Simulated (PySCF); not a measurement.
# C₅H₅NO: a tour of settings, part 2 of 2

PySCF 2.14.0. Atoms count from 0.

### 5 Indirect couplings: B97-D/6-31++G**

What the job is given:

```
{"job": {"kind": "j", "xc": "B97-D", "basis": "6-31++G**", "scf": {"conv": 1e-08, "guess": "vsap"}}, "charge": 0, "multiplicity": 1}
C     -0.365315     2.246108     0.775121
C     -0.452346     1.084933     0.478241
C     -0.522257    -0.281270     0.115657
C     -1.614855    -1.019880     0.318914
C      0.683710    -0.912743    -0.520753
N      1.735560    -0.077959    -0.681297
O      0.708329    -2.075432    -0.860620
H     -0.319295     3.258653     1.046384
H     -1.613509    -2.055593     0.023629
H     -2.506424    -0.618710     0.769342
H      2.578420    -0.431839    -1.100662
H      1.689181     0.883046    -0.389981
```

Level: B97-D/6-31++G** indirect spin-spin coupling, non-relativistic, gas phase.

Output:

```text
final grid: 105104 points
cycle   1  E = -314.0832781829  dE =  8.150e+00  |g| = 4.504e+00  |ddm| = 3.042e+03
cycle   2  E = -281.8905693913  dE =  3.219e+01  |g| = 9.919e+00  |ddm| = 3.025e+03
cycle   3  E = -315.9777876046  dE = -3.409e+01  |g| = 4.019e+00  |ddm| = 4.179e+01
cycle   4  E = -320.1162869232  dE = -4.138e+00  |g| = 3.166e+00  |ddm| = 1.230e+01
cycle   5  E = -323.0845374837  dE = -2.968e+00  |g| = 7.420e-01  |ddm| = 1.120e+01
cycle   6  E = -323.0319998124  dE =  5.254e-02  |g| = 8.814e-01  |ddm| = 3.541e+00
cycle   7  E = -323.2081922248  dE = -1.762e-01  |g| = 2.628e-01  |ddm| = 2.298e+00
cycle   8  E = -323.2229484433  dE = -1.476e-02  |g| = 9.578e-02  |ddm| = 1.224e+00
cycle   9  E = -323.2244473402  dE = -1.499e-03  |g| = 5.188e-02  |ddm| = 3.649e-01
cycle  10  E = -323.2250936692  dE = -6.463e-04  |g| = 1.164e-02  |ddm| = 1.515e-01
cycle  11  E = -323.2251256492  dE = -3.198e-05  |g| = 3.836e-03  |ddm| = 4.206e-02
cycle  12  E = -323.2251288731  dE = -3.224e-06  |g| = 1.163e-03  |ddm| = 8.790e-03
cycle  13  E = -323.2251292381  dE = -3.650e-07  |g| = 1.772e-04  |ddm| = 6.274e-03
cycle  14  E = -323.2251292450  dE = -6.904e-09  |g| = 7.458e-05  |ddm| = 8.642e-04
converged SCF energy = -323.2251292450

Indirect spin-spin couplings (Hz)
  i      j    bonds     total        FC       PSO       DSO        SD
  0 C    1 C    1    174.922   171.642     3.169     0.111         -
  0 C    2 C    2      4.260     4.578    -0.198    -0.120         -
  0 C    3 C    3      7.149     7.764    -0.527    -0.087         -
  0 C    4 C    3      3.421     3.507    -0.042    -0.043         -
  0 C    5 N    4     -0.171    -0.196    -0.008     0.006     0.027
  0 C    7 H    1    234.885   235.539    -1.165     0.512         -
  0 C    8 H    4     -0.551    -0.272     0.136    -0.415         -
  0 C    9 H    4     -2.159    -1.897    -0.106    -0.155         -
  0 C   11 H    5     -0.484    -0.418    -0.404     0.338         -
  1 C    2 C    1     94.640    96.654    -2.306     0.293         -
  1 C    3 C    2     -5.087    -5.118     0.048    -0.018         -
  1 C    4 C    2      1.053     0.971     0.015     0.067         -
  1 C    5 N    3      0.496     0.492     0.034    -0.023    -0.007
  1 C    6 O    3     -0.797    -0.777    -0.067     0.047         -
  1 C    7 H    2     32.259    29.516     3.912    -1.169         -
  1 C    8 H    3     11.802    11.969     0.284    -0.450         -
  1 C    9 H    3      7.477     7.405    -0.019     0.090         -
  1 C   10 H    4     -0.187    -0.099     0.314    -0.402         -
  1 C   11 H    4      0.169    -0.142    -0.345     0.657         -
  2 C    3 C    1     87.166    94.433    -7.477     0.210         -
  2 C    4 C    1     74.341    75.348    -1.372     0.366         -
  2 C    5 N    2    -11.213   -11.297     0.025    -0.010     0.069
  2 C    6 O    2     -2.558    -2.375    -0.199     0.016         -
  2 C    7 H    3      5.281     5.522     0.204    -0.444         -
  2 C    8 H    2     -6.357    -4.593    -1.458    -0.305         -
  2 C    9 H    2     -3.477    -1.899    -1.186    -0.392         -
  2 C   10 H    3      5.954     6.160     0.363    -0.569         -
  2 C   11 H    3     -0.480    -0.528    -0.131     0.179         -
  3 C    4 C    2     -1.106    -1.292     0.168     0.018         -
  3 C    5 N    3     -0.781    -0.265    -0.301     0.038    -0.253
  3 C    6 O    3     -1.846    -1.755    -0.095     0.003         -
  3 C    7 H    4     -4.058    -3.652    -0.084    -0.322         -
  3 C    8 H    1    172.969   172.510    -0.215     0.674         -
  3 C    9 H    1    168.288   167.814    -0.158     0.633         -
  3 C   10 H    4      0.499     0.583     0.382    -0.466         -
  3 C   11 H    4      0.256     0.311     0.293    -0.348         -
  4 C    5 N    1    -26.336   -28.810     2.716    -0.122    -0.120
  4 C    6 O    1      6.921    -3.005    10.051    -0.125         -
  4 C    7 H    4     -1.572    -1.433     0.093    -0.232         -
  4 C    8 H    3      5.341     5.414    -0.214     0.142         -
  4 C    9 H    3      8.497     8.648     0.231    -0.381         -
  4 C   10 H    2     -0.657     0.548    -0.732    -0.473         -
  4 C   11 H    2      3.354     4.526    -0.744    -0.428         -
  5 N    6 O    2      0.843     2.168    -2.008    -0.020     0.703
  5 N    9 H    4     -0.577    -0.552    -0.170     0.149    -0.005
  5 N   10 H    1    -89.989   -87.457    -1.912    -0.338    -0.282
  5 N   11 H    1    -89.006   -86.570    -1.802    -0.361    -0.273
  6 O    7 H    5      0.173     0.001     0.006     0.165         -
  6 O    8 H    4      0.231     0.363     0.043    -0.175         -
  6 O   10 H    3      1.714     0.267     1.367     0.080         -
  6 O   11 H    3      0.192    -1.254     1.001     0.446         -
  7 H    8 H    5      0.423     0.996     0.777    -1.350         -
  7 H    9 H    5      0.750     1.175     0.371    -0.795         -
  7 H   10 H    6     -0.421    -0.037     0.776    -1.160         -
  8 H    9 H    2     -3.779    -2.927     2.632    -3.484         -
  8 H   11 H    5     -0.378     0.094     1.041    -1.513         -
  9 H   10 H    5      0.597     1.112     1.149    -1.665         -
 10 H   11 H    2      0.510     1.453     4.832    -5.775         -
```

It took 38 s on 1 thread of Arm Neoverse N1, shared host.

The basis is not made for couplings: without tight functions at the nuclei these values are rough.

Couplings of 1 Hz or more over one to four bonds, nine at most for each number (isotopes 13C, 1H, 15N, 17O):

| pair | bonds | J (Hz) | Fermi contact (Hz) | dihedral (°) |
| --- | --- | --- | --- | --- |
| C0–H7 | 1 | 234.9 | 235.5 | – |
| C0–C1 | 1 | 174.9 | 171.6 | – |
| C3–H8 | 1 | 173.0 | 172.5 | – |
| C3–H9 | 1 | 168.3 | 167.8 | – |
| C1–C2 | 1 | 94.6 | 96.7 | – |
| N5–H10 | 1 | -90.0 | -87.5 | – |
| N5–H11 | 1 | -89.0 | -86.6 | – |
| C2–C3 | 1 | 87.2 | 94.4 | – |
| C2–C4 | 1 | 74.3 | 75.3 | – |
| C1–H7 | 2 | 32.3 | 29.5 | – |
| C2–N5 | 2 | -11.2 | -11.3 | – |
| C2–H8 | 2 | -6.4 | -4.6 | – |
| C1–C3 | 2 | -5.1 | -5.1 | – |
| C0–C2 | 2 | 4.3 | 4.6 | – |
| H8–H9 | 2 | -3.8 | -2.9 | – |
| C2–H9 | 2 | -3.5 | -1.9 | – |
| C4–H11 | 2 | 3.4 | 4.5 | – |
| C2–O6 | 2 | -2.6 | -2.4 | – |
| C1–H8 | 3 | 11.8 | 12.0 | -180 |
| C4–H9 | 3 | 8.5 | 8.6 | -180 |
| C1–H9 | 3 | 7.5 | 7.4 | 0 |
| C0–C3 | 3 | 7.1 | 7.8 | – |
| C2–H10 | 3 | 6.0 | 6.2 | 180 |
| C4–H8 | 3 | 5.3 | 5.4 | 0 |
| C2–H7 | 3 | 5.3 | 5.5 | – |
| C0–C4 | 3 | 3.4 | 3.5 | – |
| C3–O6 | 3 | -1.8 | -1.8 | 0 |
| C3–H7 | 4 | -4.1 | -3.7 | – |
| C0–H9 | 4 | -2.2 | -1.9 | – |
| C4–H7 | 4 | -1.6 | -1.4 | – |

The spin-dipole term was solved for some atoms only; pairs without it lack that part.

The response was solved for the nuclei of C, H, N alone, so couplings that need other nuclei can be missing.

Quadrupole couplings from the field gradients of the same density:

| atom | isotope | eQq/h (MHz) | η |
| --- | --- | --- | --- |
| O6 | 17O | 8.327 | 0.25 |
| N5 | 14N | -3.965 | 0.08 |

Joined with the shifts from before (PBE0/pcSseg-1, scaled to CDCl3 for protons on carbon, raw for the others), the couplings predict the line list below for 500 MHz.

1H NMR δ 7.02 (d, J = 3.8 Hz, 1H), 6.38 (br, 1H), 6.30 (d, J = 3.8 Hz, 1H), 4.72 (br, 1H), 2.89 (s, 1H).

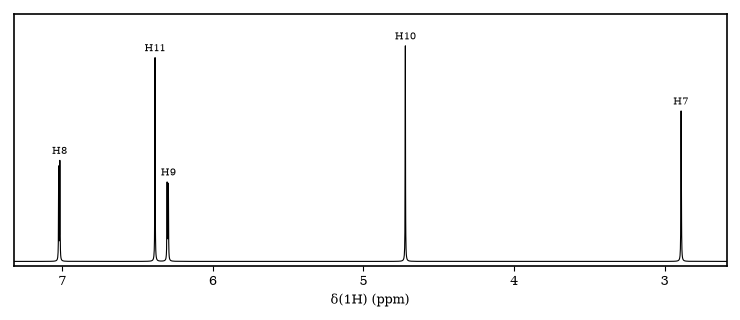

Simulated proton spectrum at 500 MHz, by exact diagonalisation of each spin system; lines 1.2 Hz wide, exchangeable protons uncoupled.

### 6 Shielding tensors: HSE06/pcSseg-1 in dichloromethane

The job, as its differences from that of step 5:

```diff
@@ -1,2 +1,2 @@
-{"job": {"kind": "j", "xc": "B97-D", "basis": "6-31++G**", "scf": {"conv": 1e-08, "guess": "vsap"}}, "charge": 0, "multiplicity": 1}
+{"job": {"kind": "nmr", "xc": "HSE06", "basis": "pcSseg-1", "solvent": "dichloromethane", "pop": true, "scf": {"damp": 0.1, "conv": 1e-06}}, "charge": 0, "multiplicity": 1}
 C     -0.365315     2.246108     0.775121
```

Method: GIAO HSE06/pcSseg-1 NMR shielding, non-relativistic, IEF-PCM dichloromethane.

Output:

```text
damping 0.10 in the first 6 cycles
final grid: 105104 points
cycle   1  E = -322.9376252368  dE =  1.206e+00  |g| = 8.477e-01  |ddm| = 3.478e+00
cycle   2  E = -322.6815298885  dE =  2.561e-01  |g| = 1.426e+00  |ddm| = 2.445e+00
cycle   3  E = -322.2927109952  dE =  3.888e-01  |g| = 2.141e+00  |ddm| = 3.068e+00
cycle   4  E = -319.0153164893  dE =  3.277e+00  |g| = 3.403e+00  |ddm| = 6.095e+00
cycle   5  E = -316.6636768616  dE =  2.352e+00  |g| = 5.879e+00  |ddm| = 7.085e+00
cycle   6  E = -299.1899794390  dE =  1.747e+01  |g| = 7.686e+00  |ddm| = 1.569e+01
cycle   7  E = -226.4748785745  dE =  7.272e+01  |g| = 1.952e+01  |ddm| = 4.850e+01
cycle   8  E = -297.9594011817  dE = -7.148e+01  |g| = 8.566e+00  |ddm| = 4.972e+01
cycle   9  E = -321.2905992350  dE = -2.333e+01  |g| = 2.883e+00  |ddm| = 4.047e+01
cycle  10  E = -321.1508436054  dE =  1.398e-01  |g| = 2.727e+00  |ddm| = 4.309e+00
cycle  11  E = -322.8904601682  dE = -1.740e+00  |g| = 9.180e-01  |ddm| = 3.247e+00
cycle  12  E = -323.0282006604  dE = -1.377e-01  |g| = 4.500e-01  |ddm| = 8.829e-01
cycle  13  E = -323.0734904741  dE = -4.529e-02  |g| = 1.129e-01  |ddm| = 4.212e-01
cycle  14  E = -323.0759781936  dE = -2.488e-03  |g| = 5.966e-02  |ddm| = 1.457e-01
cycle  15  E = -323.0766795065  dE = -7.013e-04  |g| = 1.586e-02  |ddm| = 7.772e-02
cycle  16  E = -323.0767336970  dE = -5.419e-05  |g| = 5.437e-03  |ddm| = 1.718e-02
cycle  17  E = -323.0767397626  dE = -6.066e-06  |g| = 1.171e-03  |ddm| = 4.277e-03
cycle  18  E = -323.0767401090  dE = -3.464e-07  |g| = 4.616e-04  |ddm| = 1.274e-03
converged SCF energy = -323.0767401090

GIAO shielding tensors (ppm)
atom      isotropic    diamagn.    paramagn.     s11        s22        s33       span
  0 C       92.305     258.078    -165.773     29.435     44.424    203.055    173.620
  1 C      101.372     251.836    -150.465     -0.992      6.744    298.363    299.356
  2 C       57.830     261.774    -203.944    -49.119     80.272    142.335    191.454
  3 C       37.590     248.631    -211.042    -93.085     35.396    170.459    263.545
  4 C       20.356     242.589    -222.232    -68.213     31.360     97.923    166.136
  5 N      144.433     324.412    -179.979     47.760    166.674    218.865    171.105
  6 O       -8.612     402.006    -410.618   -252.617   -138.454    365.235    617.851
  7 H       28.326      33.405      -5.078     24.242     24.691     36.046     11.805
  8 H       24.374      29.605      -5.231     20.853     23.568     28.702      7.849
  9 H       24.882      28.782      -3.900     20.855     24.452     29.338      8.483
 10 H       26.323      29.145      -2.822     22.347     22.693     33.928     11.581
 11 H       24.829      32.129      -7.300     17.889     26.993     29.606     11.717
```

Run time: 37 s. Hardware: 1 thread of Arm Neoverse N1, shared host; peak memory 0.92 GiB.

Key values: δ C4 166.7, C3 149.4, C2 129.2, C0 94.7, H8 7.32, H11 6.87 ppm.

### 7 Comparing the runs: NMR shifts

Shifts (ppm) of some atoms, chosen among heavy atoms and hydrogens apart, with basis size and wall time:

| run | C4 | C3 | C2 | C0 | C1 | H11 | H10 | functions | time |
| --- | --- | --- | --- | --- | --- | --- | --- | --- | --- |
| PBE0/pcSseg-1 | 162.8 | 147.2 | 128.5 | 91.4 | 86.2 | 6.38 | 4.72 | 144 | 22 s |
| HSE06/pcSseg-1 in dichloromethane | 166.7 | 149.4 | 129.2 | 94.7 | 85.7 | 6.87 | 5.37 | 144 | 37 s |

### 8 Outcome

This closing draws on all 2 parts.

| quantity | value |
| --- | --- |
| 13C shifts against TMS (PBE0/pcSseg-1) | 162.8, 147.2, 128.5, 91.4, 86.2 ppm |
| 1H shifts against TMS (PBE0/pcSseg-1) | 7.33, 6.57, 6.38, 4.72, 2.96 ppm |
| 15N shifts against NH3 (PBE0/pcSseg-1) | 115.0 ppm |
| 17O shifts against H2O (PBE0/pcSseg-1) | 379.6 ppm |
| lowest singlet (PBE0/def2-SVPD) | 4.32 eV (287 nm), f = 0.000 |
| brightest single state of those computed | state 4, 5.59 eV, f = 0.178 |
| lowest triplet | 3.18 eV |
| largest coupling of the table (B97-D/6-31++G**) | 1J(C,H) C0–H7, 234.9 Hz |
| range of the shift of C4 | 162.8 to 166.7 ppm |
| property runs in this session | 5, of which 0 failed and 1 gave unsound results |

In words: Single values in the summary come from the first sound run of each kind (PBE0/pcSseg-1; PBE0/def2-SVPD; B97-D/6-31++G**), which need not be the best level. The most deshielded carbon is C4 (amide carbonyl carbon), at 162.8 ppm: it is a carbonyl in resonance with an O or N lone pair, the region of acids, esters and amides. At PBE0/pcSseg-1: Shielding is most anisotropic at O6 (span 680 ppm, paramagnetic term -444 ppm). The first singlet state (HOMO−1→LUMO 0.97) lies at 4.32 eV and is dark; of the 6 states computed, the strongest absorption comes from state 4 at 5.59 eV. The lowest triplet lies 1.14 eV below the lowest singlet (triplets in Tamm-Dancoff, singlets in full TDDFT). In the run at B97-D/6-31++G**, the largest coupling of the table is C0–H7, 234.9 Hz, of which the Fermi-contact term gives 235.5 Hz. Couplings across rotatable bonds belong to this one conformer; where others are populated, the observed values are averages. Among the atoms with a shift in every run: In ppm, C4 moves most: its shift spreads over 3.9 ppm, from 162.8 (PBE0/pcSseg-1) to 166.7 (HSE06/pcSseg-1 in dichloromethane). Each shift counts from a reference computed in the same medium, and that reference moves with the solvent too, so shifts and shieldings show the solvent's effect differently. Couplings from bases without tight functions are rough.
